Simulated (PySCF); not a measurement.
C6H7N (SMILES Cc1cccnc1)

```xyz
14

C    -2.0475    0.1548    0.0777
C    -0.5597   -0.0197    0.0216
C     0.3249    1.0308    0.2803
C     1.6969    0.8004    0.2412
C     2.1450   -0.4849   -0.0596
N     1.3220   -1.4979   -0.3153
C     0.0152   -1.2632   -0.2750
H    -2.5600   -0.5476   -0.5955
H    -2.3444    1.1761   -0.2013
H    -2.4285   -0.0310    1.0958
H    -0.0624    2.0279    0.5094
H     2.4099    1.6041    0.4374
H     3.2186   -0.7028   -0.0987
H    -0.6384   -2.1169   -0.4967
```

Geometry: PBE0-D3(BJ)/def2-SVP.

Computed with PBE0/pcSseg-1, SCF density, gas phase, non-relativistic in PySCF.

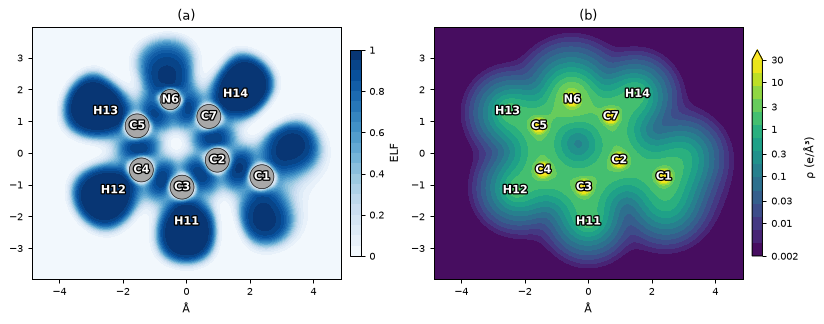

Figure 1. (a) ELF; (b) electron density on the plane of atoms C5, C4 and H12. Grey discs cover the atomic cores in the ELF map.

> Read the bonding off the picture.

The plane passes through C, N and H nuclei.
C–N (1.33 Å): ρ is about 2.5 e/Å³ halfway; the ELF peaks at about 0.90 between the atoms: localised, covalent bonding.
C–C (1.39 Å): the density is about 2.1 e/Å³ at the midpoint; the ELF peaks at about 0.95 between the atoms, as expected for localised, covalent bonding.
C–H (1.09 Å): the density is about 2 e/Å³ at the midpoint; the ELF climbs to about 1 towards the hydrogen, as it does in any bond to H; an ordinary covalent bond to hydrogen.
C–C (1.50 Å): ρ is about 1.7 e/Å³ halfway; the ELF peaks at about 0.95 between the atoms; a shared electron pair.
The ELF also peaks beside N6, away from the bonds: lone-pair regions.

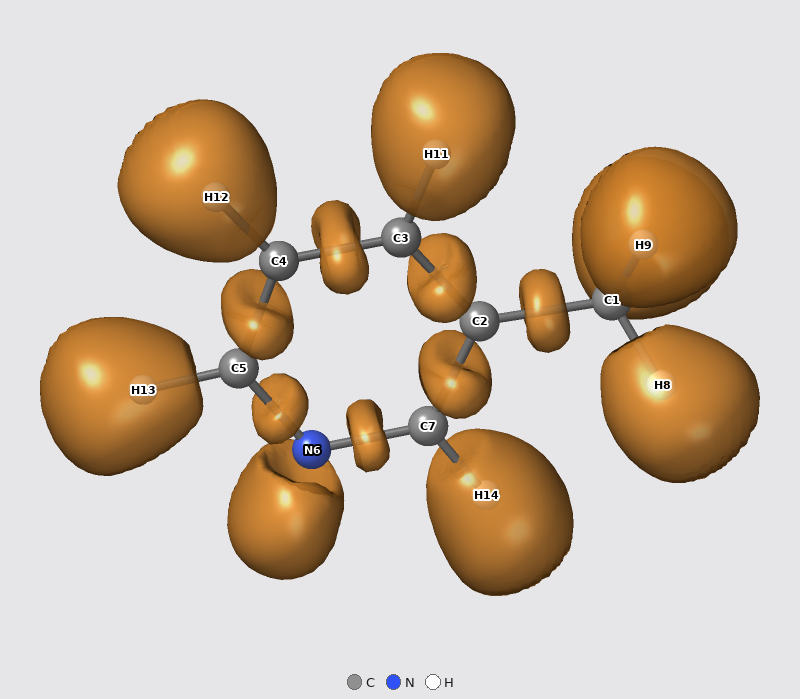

Figure 2. Isosurface of the ELF at 0.8 (orange), seen at a tilt. Core shells and regions of very low density are left out.

> Describe the localisation domains.

At this value the surface marks out five regions between bonded C–C atoms (shared pairs), two regions between bonded C–N atoms (shared pairs), seven regions around hydrogen nuclei and one lobe on N, pointing away from the bonds (lone pairs).

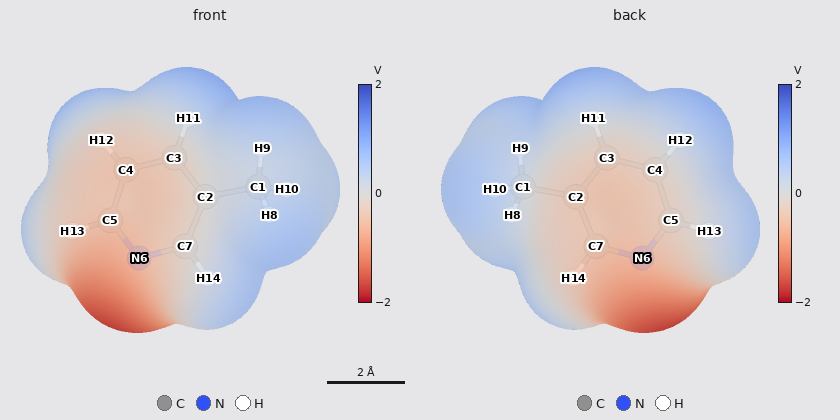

Figure 3. The molecular electrostatic potential painted on the density surface at 0.001 e/bohr³, seen from the front and from behind; the colour scale runs from red (negative) to blue (positive).

> Describe the electrostatic potential map.

The most negative region (about −1.7 V, or −39 kcal/mol for a unit charge) lies over N6, the most positive (about +0.9 V, or +21 kcal/mol for a unit charge) over H11. N6 is a likely acceptor of a hydrogen bond.

The PBE0/pcSseg-1 NMR shielding run behind this (14 atoms in its input) needed 20 s of wall time on one thread of Arm Neoverse V1, with a peak memory of 0.9 GiB. The host was shared with other jobs, which can slow a run.
